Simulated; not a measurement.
# Zn/BeO/Zn, plane by plane

A film of BeO between Zn on both sides, with empty space beyond the electrodes. The picture shows the structure after relaxing the atoms with PBE.

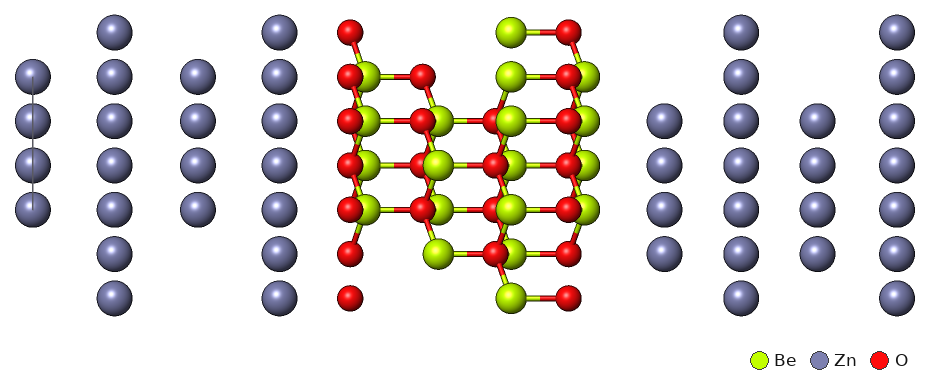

BeO has the zinc-blende structure here. Left to right the picture shows four planes of Zn, eight planes that each hold Be or O, and four planes of Zn. From its first to its last plane the BeO film measures 7.14 Å. Next to it the electrodes' nearest planes stand 2.15 Å away on the left and 2.44 Å on the right. To share one net in the plane, the materials are stretched (+) or compressed (−) along the interface: Zn by +1.5 %.

| plane | atoms | distance to the next (Å) |
| --- | --- | --- |
| 1 | 1 Zn | 2.49 |
| 2 | 1 Zn | 2.54 |
| 3 | 1 Zn | 2.49 |
| 4 | 1 Zn | 2.15 |
| 5 | 1 O | 0.46 |
| 6 | 1 Be | 1.75 |
| 7 | 1 O | 0.48 |
| 8 | 1 Be | 1.74 |
| 9 | 1 O | 0.48 |
| 10 | 1 Be | 1.75 |
| 11 | 1 O | 0.49 |
| 12 | 1 Be | 2.44 |
| 13 | 1 Zn | 2.34 |
| 14 | 1 Zn | 2.33 |
| 15 | 1 Zn | 2.42 |
| 16 | 1 Zn |  |

Measured cost: 55 s on 4 threads of Arm Neoverse V2, shared host (relaxation of atoms, PBE, BeZn2O, 16 atoms, k-mesh 12×12×1, cutoff 420 eV).
